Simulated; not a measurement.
## AlHF2: molecular dynamics (part 1 of 5)

System: AlHF2.
Method: RKS PBE/6-31G*.

It belongs to a series of runs on one base structure; here: dynamics from the highest image of the converged band. Figures and captions count atoms from 1; the log counts them from 0 in places.

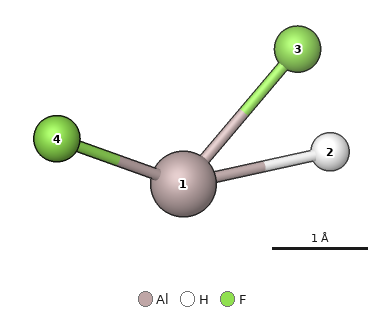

The starting structure (ball-and-stick view, seen at a tilt; atoms are numbered from 1 in the order of the input). Sticks mark near contacts.

The input
```yaml
crystal:
  periodic: [false, false, false]
  atoms:
    - { symbol: Al, position_ang: [-0.254959, -2.0e-06, 0.419254] }
    - { symbol: H, position_ang: [1.231841, 1.0e-06, 1.338806] }
    - { symbol: F, position_ang: [1.597955, -1.0e-06, 0.143284] }
    - { symbol: F, position_ang: [-1.075238, 1.0e-06, -1.035444] }
basis:
  gaussian: { orbitals: "6-31G*" }
hamiltonian:
  xc: pbe
md:
  timestep: 0.5
  n_steps: 200
  ensemble: nve
  temperature: 300.0
  initial_velocities: maxwell_boltzmann
  seed: 8864
```

Machine: 1 thread of Arm Neoverse V1, 24 GiB of memory available, shared host.

Command:
```bash
dft run input.yaml --threads 1 --pin off --max-ram 2048MiB --backend cpu --events-out ev --progress --plain --runs-dir out
```

Log
```
Engine: dft, aarch64-unknown-linux-gnu
Functional definition: PBE
  parameter kappa = 0.804
  parameter beta = 0.06672455060314922
  exchange = pbe_x(kappa = kappa, mu = beta*pi^2/3)
  correlation = pbe_c(beta = beta)
504 factors; their error is unknown
mean field evaluation 1: about -12034.8284 eV, gradient 4.6e1 eV
mean field evaluation 2: about -12007.3285 eV, gradient 1.3e2 eV
mean field evaluation 4: about -12038.1624 eV, gradient 4.7e0 eV
mean field evaluation 8: about -12038.2153 eV, gradient 1.5e-1 eV
mean field evaluation 16: about -12038.1949 eV, gradient 5.7e-5 eV
mean field -12038.19489654 eV, -442.3955026665 hartree, gradient 5.7e-5 eV, S^2 0.000000; 0 other end points of the search recorded, 0 dependent functions left out
the calculation of the forces begins
reference -12038.19493564 eV, -442.3955041030 hartree; 16, 16 occupied and 35, 35 virtual orbitals, 504 factors
md step     0: t =     0.00 fs  T =   300.0 K  F+E_penalty+E_count = -12038.19489654 eV  E_kin = 0.077556 eV  conserved = -12038.11734055 eV  (26 SCF iters)
these checks for a lower state are left out or cut short: starts, cluster_reference, orbital_swaps, neighbouring_geometries, increment
504 factors; their error is unknown
mean field -12038.19450918 eV, -442.3954884311 hartree, gradient 1.5e-5 eV, S^2 0.000000; 0 other end points of the search recorded, 0 dependent functions left out
the calculation of the forces begins
reference -12038.19454827 eV, -442.3954898678 hartree; 16, 16 occupied and 35, 35 virtual orbitals, 504 factors
md step     1: t =     0.50 fs  T =   298.5 K  F+E_penalty+E_count = -12038.19450918 eV  E_kin = 0.077171 eV  conserved = -12038.11733857 eV  (28 SCF iters)
[... from here on the SCF iterations and repeated set-up lines of each step are left out, up to the last step ...]
md step     2: t =     1.00 fs  T =   294.0 K  F+E_penalty+E_count = -12038.19334811 eV  E_kin = 0.076013 eV  conserved = -12038.11733481 eV  (28 SCF iters)
md step     3: t =     1.50 fs  T =   286.8 K  F+E_penalty+E_count = -12038.19147077 eV  E_kin = 0.074141 eV  conserved = -12038.11732949 eV  (28 SCF iters)
md step     4: t =     2.00 fs  T =   277.1 K  F+E_penalty+E_count = -12038.18895928 eV  E_kin = 0.071636 eV  conserved = -12038.11732298 eV  (28 SCF iters)
md step     5: t =     2.50 fs  T =   265.4 K  F+E_penalty+E_count = -12038.18591518 eV  E_kin = 0.068599 eV  conserved = -12038.11731581 eV  (28 SCF iters)
md step     6: t =     3.00 fs  T =   252.0 K  F+E_penalty+E_count = -12038.18245316 eV  E_kin = 0.065145 eV  conserved = -12038.11730800 eV  (28 SCF iters)
md step     7: t =     3.50 fs  T =   237.5 K  F+E_penalty+E_count = -12038.17869666 eV  E_kin = 0.061397 eV  conserved = -12038.11730002 eV  (28 SCF iters)
md step     8: t =     4.00 fs  T =   222.3 K  F+E_penalty+E_count = -12038.17477212 eV  E_kin = 0.057480 eV  conserved = -12038.11729213 eV  (28 SCF iters)
md step     9: t =     4.50 fs  T =   207.0 K  F+E_penalty+E_count = -12038.17080508 eV  E_kin = 0.053521 eV  conserved = -12038.11728451 eV  (28 SCF iters)
md step    10: t =     5.00 fs  T =   192.0 K  F+E_penalty+E_count = -12038.16691708 eV  E_kin = 0.049640 eV  conserved = -12038.11727728 eV  (22 SCF iters)
md step    11: t =     5.50 fs  T =   177.8 K  F+E_penalty+E_count = -12038.16322378 eV  E_kin = 0.045953 eV  conserved = -12038.11727046 eV  (22 SCF iters)
md step    12: t =     6.00 fs  T =   164.7 K  F+E_penalty+E_count = -12038.15983430 eV  E_kin = 0.042570 eV  conserved = -12038.11726403 eV  (22 SCF iters)
md step    13: t =     6.50 fs  T =   153.2 K  F+E_penalty+E_count = -12038.15685195 eV  E_kin = 0.039594 eV  conserved = -12038.11725787 eV  (22 SCF iters)
md step    14: t =     7.00 fs  T =   143.6 K  F+E_penalty+E_count = -12038.15437607 eV  E_kin = 0.037124 eV  conserved = -12038.11725176 eV  (22 SCF iters)
md step    15: t =     7.50 fs  T =   136.4 K  F+E_penalty+E_count = -12038.15250524 eV  E_kin = 0.035260 eV  conserved = -12038.11724544 eV  (22 SCF iters)
md step    16: t =     8.00 fs  T =   131.9 K  F+E_penalty+E_count = -12038.15134147 eV  E_kin = 0.034103 eV  conserved = -12038.11723862 eV  (22 SCF iters)
md step    17: t =     8.50 fs  T =   130.6 K  F+E_penalty+E_count = -12038.15099536 eV  E_kin = 0.033764 eV  conserved = -12038.11723088 eV  (28 SCF iters)
md step    18: t =     9.00 fs  T =   133.0 K  F+E_penalty+E_count = -12038.15159226 eV  E_kin = 0.034370 eV  conserved = -12038.11722182 eV  (28 SCF iters)
md step    19: t =     9.50 fs  T =   139.5 K  F+E_penalty+E_count = -12038.15327889 eV  E_kin = 0.036068 eV  conserved = -12038.11721097 eV  (28 SCF iters)
md step    20: t =    10.00 fs  T =   151.0 K  F+E_penalty+E_count = -12038.15623055 eV  E_kin = 0.039033 eV  conserved = -12038.11719786 eV  (25 SCF iters)
md step    21: t =    10.50 fs  T =   168.2 K  F+E_penalty+E_count = -12038.16065862 eV  E_kin = 0.043477 eV  conserved = -12038.11718202 eV  (28 SCF iters)
md step    22: t =    11.00 fs  T =   192.1 K  F+E_penalty+E_count = -12038.16681796 eV  E_kin = 0.049655 eV  conserved = -12038.11716304 eV  (28 SCF iters)
md step    23: t =    11.50 fs  T =   223.9 K  F+E_penalty+E_count = -12038.17501405 eV  E_kin = 0.057874 eV  conserved = -12038.11714053 eV  (28 SCF iters)
md step    24: t =    12.00 fs  T =   265.0 K  F+E_penalty+E_count = -12038.18560940 eV  E_kin = 0.068495 eV  conserved = -12038.11711425 eV  (28 SCF iters)
md step    25: t =    12.50 fs  T =   317.0 K  F+E_penalty+E_count = -12038.19902865 eV  E_kin = 0.081945 eV  conserved = -12038.11708398 eV  (28 SCF iters)
md step    26: t =    13.00 fs  T =   381.8 K  F+E_penalty+E_count = -12038.21576197 eV  E_kin = 0.098712 eV  conserved = -12038.11704980 eV  (28 SCF iters)
md step    27: t =    13.50 fs  T =   461.7 K  F+E_penalty+E_count = -12038.23636555 eV  E_kin = 0.119353 eV  conserved = -12038.11701225 eV  (28 SCF iters)
md step    28: t =    14.00 fs  T =   558.9 K  F+E_penalty+E_count = -12038.26145757 eV  E_kin = 0.144486 eV  conserved = -12038.11697175 eV  (27 SCF iters)
md step    29: t =    14.50 fs  T =   676.1 K  F+E_penalty+E_count = -12038.29171070 eV  E_kin = 0.174781 eV  conserved = -12038.11692950 eV  (27 SCF iters)
md step    30: t =    15.00 fs  T =   816.0 K  F+E_penalty+E_count = -12038.32783759 eV  E_kin = 0.210951 eV  conserved = -12038.11688705 eV  (27 SCF iters)
md step    31: t =    15.50 fs  T =   981.5 K  F+E_penalty+E_count = -12038.37057093 eV  E_kin = 0.253724 eV  conserved = -12038.11684644 eV  (27 SCF iters)
md step    32: t =    16.00 fs  T =  1175.3 K  F+E_penalty+E_count = -12038.42063700 eV  E_kin = 0.303827 eV  conserved = -12038.11680987 eV  (27 SCF iters)
md step    33: t =    16.50 fs  T =  1400.1 K  F+E_penalty+E_count = -12038.47872414 eV  E_kin = 0.361944 eV  conserved = -12038.11678004 eV  (27 SCF iters)
md step    34: t =    17.00 fs  T =  1658.2 K  F+E_penalty+E_count = -12038.54544649 eV  E_kin = 0.428687 eV  conserved = -12038.11675982 eV  (27 SCF iters)
md step    35: t =    17.50 fs  T =  1951.7 K  F+E_penalty+E_count = -12038.62130438 eV  E_kin = 0.504552 eV  conserved = -12038.11675240 eV  (27 SCF iters)
md step    36: t =    18.00 fs  T =  2281.8 K  F+E_penalty+E_count = -12038.70664017 eV  E_kin = 0.589879 eV  conserved = -12038.11676131 eV  (27 SCF iters)
md step    37: t =    18.50 fs  T =  2648.9 K  F+E_penalty+E_count = -12038.80158915 eV  E_kin = 0.684798 eV  conserved = -12038.11679084 eV  (27 SCF iters)
md step    38: t =    19.00 fs  T =  3052.7 K  F+E_penalty+E_count = -12038.90602158 eV  E_kin = 0.789175 eV  conserved = -12038.11684652 eV  (27 SCF iters)
md step    39: t =    19.50 fs  T =  3491.2 K  F+E_penalty+E_count = -12039.01947151 eV  E_kin = 0.902537 eV  conserved = -12038.11693407 eV  (26 SCF iters)
md step    40: t =    20.00 fs  T =  3961.0 K  F+E_penalty+E_count = -12039.14106228 eV  E_kin = 1.024004 eV  conserved = -12038.11705821 eV  (27 SCF iters)
md step    41: t =    20.50 fs  T =  4457.0 K  F+E_penalty+E_count = -12039.26944056 eV  E_kin = 1.152216 eV  conserved = -12038.11722411 eV  (27 SCF iters)
md step    42: t =    21.00 fs  T =  4971.7 K  F+E_penalty+E_count = -12039.40272225 eV  E_kin = 1.285291 eV  conserved = -12038.11743102 eV  (27 SCF iters)
md step    43: t =    21.50 fs  T =  5496.0 K  F+E_penalty+E_count = -12039.53849913 eV  E_kin = 1.420826 eV  conserved = -12038.11767290 eV  (27 SCF iters)
md step    44: t =    22.00 fs  T =  6018.8 K  F+E_penalty+E_count = -12039.67391774 eV  E_kin = 1.555980 eV  conserved = -12038.11793821 eV  (27 SCF iters)
md step    45: t =    22.50 fs  T =  6528.0 K  F+E_penalty+E_count = -12039.80583166 eV  E_kin = 1.687621 eV  conserved = -12038.11821035 eV  (26 SCF iters)
md step    46: t =    23.00 fs  T =  7011.2 K  F+E_penalty+E_count = -12039.93101471 eV  E_kin = 1.812542 eV  conserved = -12038.11847242 eV  (26 SCF iters)
md step    47: t =    23.50 fs  T =  7456.6 K  F+E_penalty+E_count = -12040.04638805 eV  E_kin = 1.927681 eV  conserved = -12038.11870754 eV  (26 SCF iters)
md step    48: t =    24.00 fs  T =  7853.7 K  F+E_penalty+E_count = -12040.14923873 eV  E_kin = 2.030336 eV  conserved = -12038.11890302 eV  (26 SCF iters)
md step    49: t =    24.50 fs  T =  8194.1 K  F+E_penalty+E_count = -12040.23738840 eV  E_kin = 2.118337 eV  conserved = -12038.11905112 eV  (26 SCF iters)
md step    50: t =    25.00 fs  T =  8471.9 K  F+E_penalty+E_count = -12040.30929279 eV  E_kin = 2.190144 eV  conserved = -12038.11914868 eV  (26 SCF iters)
md step    51: t =    25.50 fs  T =  8683.6 K  F+E_penalty+E_count = -12040.36408066 eV  E_kin = 2.244885 eV  conserved = -12038.11919586 eV  (25 SCF iters)
md step    52: t =    26.00 fs  T =  8828.5 K  F+E_penalty+E_count = -12040.40154124 eV  E_kin = 2.282345 eV  conserved = -12038.11919634 eV  (25 SCF iters)
md step    53: t =    26.50 fs  T =  8908.0 K  F+E_penalty+E_count = -12040.42206331 eV  E_kin = 2.302906 eV  conserved = -12038.11915748 eV  (25 SCF iters)
md step    54: t =    27.00 fs  T =  8925.6 K  F+E_penalty+E_count = -12040.42653791 eV  E_kin = 2.307451 eV  conserved = -12038.11908693 eV  (25 SCF iters)
md step    55: t =    27.50 fs  T =  8886.2 K  F+E_penalty+E_count = -12040.41624777 eV  E_kin = 2.297255 eV  conserved = -12038.11899283 eV  (24 SCF iters)
md step    56: t =    28.00 fs  T =  8795.7 K  F+E_penalty+E_count = -12040.39275284 eV  E_kin = 2.273870 eV  conserved = -12038.11888294 eV  (25 SCF iters)
md step    57: t =    28.50 fs  T =  8660.9 K  F+E_penalty+E_count = -12040.35778445 eV  E_kin = 2.239020 eV  conserved = -12038.11876402 eV  (25 SCF iters)
md step    58: t =    29.00 fs  T =  8488.8 K  F+E_penalty+E_count = -12040.31315526 eV  E_kin = 2.194514 eV  conserved = -12038.11864158 eV  (25 SCF iters)
md step    59: t =    29.50 fs  T =  8286.3 K  F+E_penalty+E_count = -12040.26068891 eV  E_kin = 2.142169 eV  conserved = -12038.11851975 eV  (25 SCF iters)
md step    60: t =    30.00 fs  T =  8060.4 K  F+E_penalty+E_count = -12040.20216790 eV  E_kin = 2.083766 eV  conserved = -12038.11840146 eV  (23 SCF iters)
md step    61: t =    30.50 fs  T =  7817.6 K  F+E_penalty+E_count = -12040.13929670 eV  E_kin = 2.021008 eV  conserved = -12038.11828887 eV  (26 SCF iters)
md step    62: t =    31.00 fs  T =  7564.2 K  F+E_penalty+E_count = -12040.07367550 eV  E_kin = 1.955492 eV  conserved = -12038.11818371 eV  (26 SCF iters)
md step    63: t =    31.50 fs  T =  7305.8 K  F+E_penalty+E_count = -12040.00678062 eV  E_kin = 1.888694 eV  conserved = -12038.11808693 eV  (26 SCF iters)
md step    64: t =    32.00 fs  T =  7047.6 K  F+E_penalty+E_count = -12039.93994980 eV  E_kin = 1.821950 eV  conserved = -12038.11800003 eV  (25 SCF iters)
md step    65: t =    32.50 fs  T =  6794.2 K  F+E_penalty+E_count = -12039.87436589 eV  E_kin = 1.756442 eV  conserved = -12038.11792407 eV  (25 SCF iters)
md step    66: t =    33.00 fs  T =  6549.5 K  F+E_penalty+E_count = -12039.81104167 eV  E_kin = 1.693181 eV  conserved = -12038.11786021 eV  (26 SCF iters)
md step    67: t =    33.50 fs  T =  6316.7 K  F+E_penalty+E_count = -12039.75080366 eV  E_kin = 1.632994 eV  conserved = -12038.11780950 eV  (25 SCF iters)
md step    68: t =    34.00 fs  T =  6098.2 K  F+E_penalty+E_count = -12039.69427624 eV  E_kin = 1.576503 eV  conserved = -12038.11777306 eV  (24 SCF iters)
md step    69: t =    34.50 fs  T =  5895.5 K  F+E_penalty+E_count = -12039.64186482 eV  E_kin = 1.524113 eV  conserved = -12038.11775212 eV  (24 SCF iters)
md step    70: t =    35.00 fs  T =  5709.4 K  F+E_penalty+E_count = -12039.59374029 eV  E_kin = 1.475993 eV  conserved = -12038.11774701 eV  (25 SCF iters)
md step    71: t =    35.50 fs  T =  5539.5 K  F+E_penalty+E_count = -12039.54983012 eV  E_kin = 1.432072 eV  conserved = -12038.11775804 eV  (25 SCF iters)
md step    72: t =    36.00 fs  T =  5384.6 K  F+E_penalty+E_count = -12039.50981324 eV  E_kin = 1.392028 eV  conserved = -12038.11778504 eV  (26 SCF iters)
md step    73: t =    36.50 fs  T =  5242.5 K  F+E_penalty+E_count = -12039.47312145 eV  E_kin = 1.355293 eV  conserved = -12038.11782796 eV  (26 SCF iters)
md step    74: t =    37.00 fs  T =  5110.1 K  F+E_penalty+E_count = -12039.43894145 eV  E_kin = 1.321055 eV  conserved = -12038.11788606 eV  (25 SCF iters)
md step    75: t =    37.50 fs  T =  4983.2 K  F+E_penalty+E_count = -12039.40622191 eV  E_kin = 1.288263 eV  conserved = -12038.11795873 eV  (26 SCF iters)
md step    76: t =    38.00 fs  T =  4857.0 K  F+E_penalty+E_count = -12039.37368495 eV  E_kin = 1.255640 eV  conserved = -12038.11804454 eV  (26 SCF iters)
md step    77: t =    38.50 fs  T =  4725.7 K  F+E_penalty+E_count = -12039.33984242 eV  E_kin = 1.221699 eV  conserved = -12038.11814359 eV  (26 SCF iters)
md step    78: t =    39.00 fs  T =  4582.8 K  F+E_penalty+E_count = -12039.30300575 eV  E_kin = 1.184751 eV  conserved = -12038.11825491 eV  (26 SCF iters)
md step    79: t =    39.50 fs  T =  4421.1 K  F+E_penalty+E_count = -12039.26130903 eV  E_kin = 1.142932 eV  conserved = -12038.11837687 eV  (26 SCF iters)
md step    80: t =    40.00 fs  T =  4232.8 K  F+E_penalty+E_count = -12039.21275485 eV  E_kin = 1.094251 eV  conserved = -12038.11850396 eV  (27 SCF iters)
md step    81: t =    40.50 fs  T =  4010.1 K  F+E_penalty+E_count = -12039.15531978 eV  E_kin = 1.036696 eV  conserved = -12038.11862364 eV  (27 SCF iters)
md step    82: t =    41.00 fs  T =  3746.1 K  F+E_penalty+E_count = -12039.08715723 eV  E_kin = 0.968438 eV  conserved = -12038.11871882 eV  (27 SCF iters)
md step    83: t =    41.50 fs  T =  3435.5 K  F+E_penalty+E_count = -12039.00690358 eV  E_kin = 0.888145 eV  conserved = -12038.11875861 eV  (27 SCF iters)
md step    84: t =    42.00 fs  T =  3076.9 K  F+E_penalty+E_count = -12038.91415239 eV  E_kin = 0.795447 eV  conserved = -12038.11870507 eV  (27 SCF iters)
md step    85: t =    42.50 fs  T =  2674.9 K  F+E_penalty+E_count = -12038.81003618 eV  E_kin = 0.691517 eV  conserved = -12038.11851930 eV  (27 SCF iters)
md step    86: t =    43.00 fs  T =  2242.1 K  F+E_penalty+E_count = -12038.69779826 eV  E_kin = 0.579624 eV  conserved = -12038.11817472 eV  (27 SCF iters)
md step    87: t =    43.50 fs  T =  1800.5 K  F+E_penalty+E_count = -12038.58314675 eV  E_kin = 0.465468 eV  conserved = -12038.11767880 eV  (28 SCF iters)
md step    88: t =    44.00 fs  T =  1380.9 K  F+E_penalty+E_count = -12038.47408867 eV  E_kin = 0.357002 eV  conserved = -12038.11708716 eV  (28 SCF iters)
md step    89: t =    44.50 fs  T =  1019.4 K  F+E_penalty+E_count = -12038.38003032 eV  E_kin = 0.263526 eV  conserved = -12038.11650408 eV  (28 SCF iters)
md step    90: t =    45.00 fs  T =   750.8 K  F+E_penalty+E_count = -12038.31014855 eV  E_kin = 0.194088 eV  conserved = -12038.11606073 eV  (28 SCF iters)
md step    91: t =    45.50 fs  T =   601.5 K  F+E_penalty+E_count = -12038.27137853 eV  E_kin = 0.155508 eV  conserved = -12038.11587092 eV  (28 SCF iters)
md step    92: t =    46.00 fs  T =   582.9 K  F+E_penalty+E_count = -12038.26667964 eV  E_kin = 0.150695 eV  conserved = -12038.11598490 eV  (28 SCF iters)
md step    93: t =    46.50 fs  T =   688.1 K  F+E_penalty+E_count = -12038.29426075 eV  E_kin = 0.177893 eV  conserved = -12038.11636741 eV  (28 SCF iters)
md step    94: t =    47.00 fs  T =   894.2 K  F+E_penalty+E_count = -12038.34809175 eV  E_kin = 0.231179 eV  conserved = -12038.11691314 eV  (27 SCF iters)
md step    95: t =    47.50 fs  T =  1168.2 K  F+E_penalty+E_count = -12038.41948256 eV  E_kin = 0.301993 eV  conserved = -12038.11748929 eV  (27 SCF iters)
md step    96: t =    48.00 fs  T =  1474.2 K  F+E_penalty+E_count = -12038.49910215 eV  E_kin = 0.381119 eV  conserved = -12038.11798287 eV  (28 SCF iters)
md step    97: t =    48.50 fs  T =  1781.0 K  F+E_penalty+E_count = -12038.57874485 eV  E_kin = 0.460418 eV  conserved = -12038.11832710 eV  (28 SCF iters)
md step    98: t =    49.00 fs  T =  2065.3 K  F+E_penalty+E_count = -12038.65241777 eV  E_kin = 0.533913 eV  conserved = -12038.11850498 eV  (26 SCF iters)
md step    99: t =    49.50 fs  T =  2313.7 K  F+E_penalty+E_count = -12038.71667541 eV  E_kin = 0.598138 eV  conserved = -12038.11853693 eV  (28 SCF iters)
md step   100: t =    50.00 fs  T =  2521.7 K  F+E_penalty+E_count = -12038.77037501 eV  E_kin = 0.651913 eV  conserved = -12038.11846250 eV  (28 SCF iters)
md step   101: t =    50.50 fs  T =  2691.5 K  F+E_penalty+E_count = -12038.81411896 eV  E_kin = 0.695795 eV  conserved = -12038.11832392 eV  (28 SCF iters)
md step   102: t =    51.00 fs  T =  2829.5 K  F+E_penalty+E_count = -12038.84962871 eV  E_kin = 0.731472 eV  conserved = -12038.11815651 eV  (27 SCF iters)
md step   103: t =    51.50 fs  T =  2944.5 K  F+E_penalty+E_count = -12038.87919995 eV  E_kin = 0.761213 eV  conserved = -12038.11798662 eV  (27 SCF iters)
md step   104: t =    52.00 fs  T =  3046.0 K  F+E_penalty+E_count = -12038.90528875 eV  E_kin = 0.787458 eV  conserved = -12038.11783037 eV  (27 SCF iters)
md step   105: t =    52.50 fs  T =  3143.1 K  F+E_penalty+E_count = -12038.93024271 eV  E_kin = 0.812547 eV  conserved = -12038.11769610 eV  (27 SCF iters)
md step   106: t =    53.00 fs  T =  3243.7 K  F+E_penalty+E_count = -12038.95614941 eV  E_kin = 0.838561 eV  conserved = -12038.11758808 eV  (27 SCF iters)
md step   107: t =    53.50 fs  T =  3354.7 K  F+E_penalty+E_count = -12038.98476072 eV  E_kin = 0.867255 eV  conserved = -12038.11750561 eV  (27 SCF iters)
md step   108: t =    54.00 fs  T =  3481.5 K  F+E_penalty+E_count = -12039.01748112 eV  E_kin = 0.900035 eV  conserved = -12038.11744646 eV  (26 SCF iters)
md step   109: t =    54.50 fs  T =  3628.3 K  F+E_penalty+E_count = -12039.05538540 eV  E_kin = 0.937977 eV  conserved = -12038.11740876 eV  (27 SCF iters)
md step   110: t =    55.00 fs  T =  3798.0 K  F+E_penalty+E_count = -12039.09924482 eV  E_kin = 0.981855 eV  conserved = -12038.11738944 eV  (27 SCF iters)
md step   111: t =    55.50 fs  T =  3992.6 K  F+E_penalty+E_count = -12039.14956319 eV  E_kin = 1.032177 eV  conserved = -12038.11738587 eV  (27 SCF iters)
md step   112: t =    56.00 fs  T =  4213.3 K  F+E_penalty+E_count = -12039.20660895 eV  E_kin = 1.089212 eV  conserved = -12038.11739679 eV  (27 SCF iters)
md step   113: t =    56.50 fs  T =  4460.1 K  F+E_penalty+E_count = -12039.27043668 eV  E_kin = 1.153016 eV  conserved = -12038.11742094 eV  (27 SCF iters)
md step   114: t =    57.00 fs  T =  4732.5 K  F+E_penalty+E_count = -12039.34090343 eV  E_kin = 1.223446 eV  conserved = -12038.11745743 eV  (27 SCF iters)
md step   115: t =    57.50 fs  T =  5029.3 K  F+E_penalty+E_count = -12039.41767952 eV  E_kin = 1.300174 eV  conserved = -12038.11750590 eV  (26 SCF iters)
md step   116: t =    58.00 fs  T =  5348.5 K  F+E_penalty+E_count = -12039.50025263 eV  E_kin = 1.382686 eV  conserved = -12038.11756659 eV  (26 SCF iters)
```

Time and hardware: the PBE/6-31G* dynamics run behind this (4 atoms in its input) took 3 min on one thread of Arm Neoverse V1. The machine was shared, and the program was a development build.
